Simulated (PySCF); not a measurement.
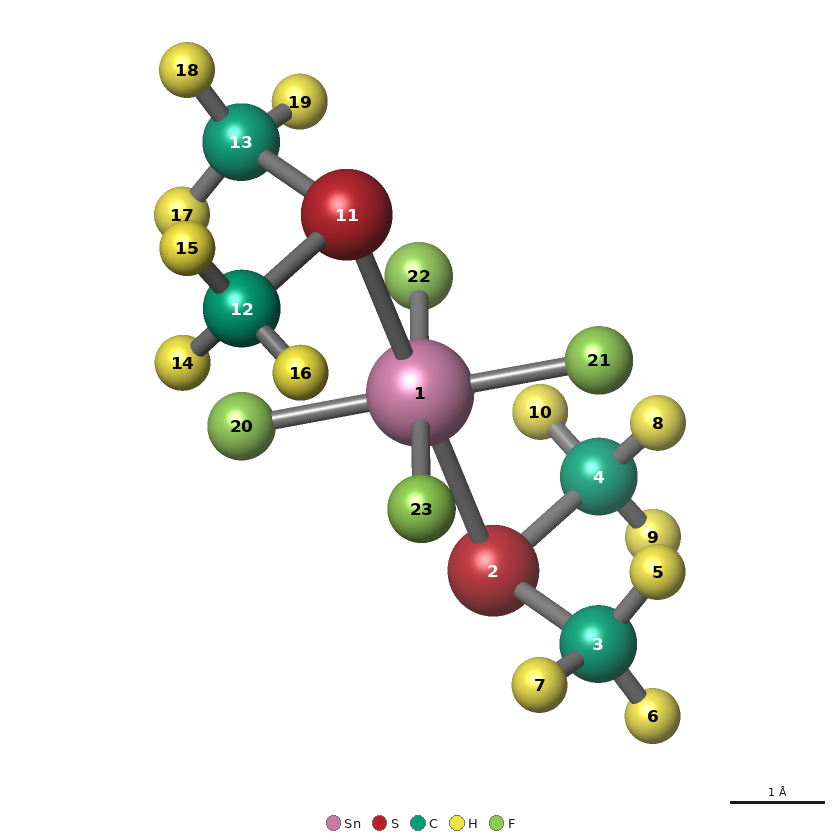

Computed geometry: PBE0-D3(BJ)/def2-SVP optimisation. No frequency run is at hand to confirm it as a minimum.

### How are the neighbours of atom 3 arranged?

C3 has 4 neighbours (S2 at 1.81, H5 at 1.10, H6 at 1.10, H7 at 1.10 Å); the arrangement is tetrahedral.

### What is the geometry at C4?

C4 has 4 neighbours (S2 at 1.81, H8 at 1.10, H9 at 1.10, H10 at 1.10 Å); the arrangement is tetrahedral.

### How are the neighbours of atom 1 arranged?

Sn1 has 6 neighbours (S2 at 2.61, S11 at 2.61, F20 at 1.97, F21 at 1.97, F22 at 1.97, F23 at 1.96 Å); the arrangement is octahedral.

### Describe the coordination of atom 2.

S2 has 3 neighbours (Sn1 at 2.61, C3 at 1.81, C4 at 1.81 Å); the arrangement is trigonal pyramidal.

### What is the dihedral angle F21–Sn1–S11–C12?

129° in size, that is anticlinal.

Time and hardware: the PBE0-D3(BJ)/def2-SVP geometry optimisation behind this (23 atoms in its input) took 4.7 min (wall time) on 2 threads of Intel Xeon 6975P-C, with a peak memory of 1.7 GiB. The host was shared with other jobs.
